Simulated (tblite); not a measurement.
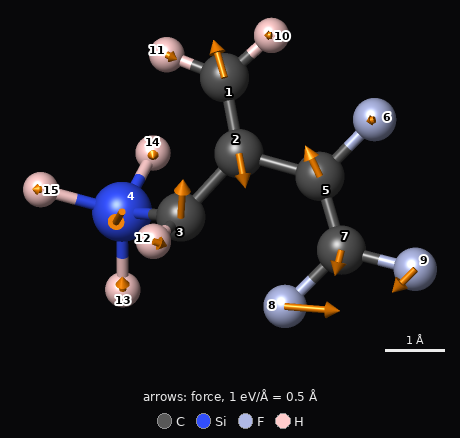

Starting geometry of C5H6F3Si (multiplicity 2) with the computed forces as orange arrows. A ball-and-stick model, seen at a tilt.

Theory: GFN2-xTB geometry optimisation, gas phase in tblite 0.8.0. 

Question: What follows when this structure is relaxed?

Answer: It isn't relaxed: the largest force vector, on F8, is 1.95 eV/Å. The final displacements have little in common with the starting forces (cosine between the two patterns 0.17). Over 111 geometry steps the energy falls by 85.0 kJ/mol. H12 moves most after the best rigid fit: 1.42 Å. Largest moves by element: H 1.42 Å, F 1.09 Å, C 0.42 Å, Si 0.38 Å. Some distances before and after: C2–C3 1.472 → 1.394 Å, C1–C2 1.321 → 1.373 Å, C3–Si4 1.824 → 1.871 Å, Si4–H13 1.503 → 1.461 Å. Among the angles between lasting bonds that change: F8–C7–F9 121.6° → 110.1°, C2–C3–Si4 116.8° → 125.4°, C5–C7–F8 116.8° → 125.4°. Among other motions, groups turn about C2–C5 by about 25°. Cost: 0.63 s on 1 thread of Arm Neoverse V2, on a shared host.
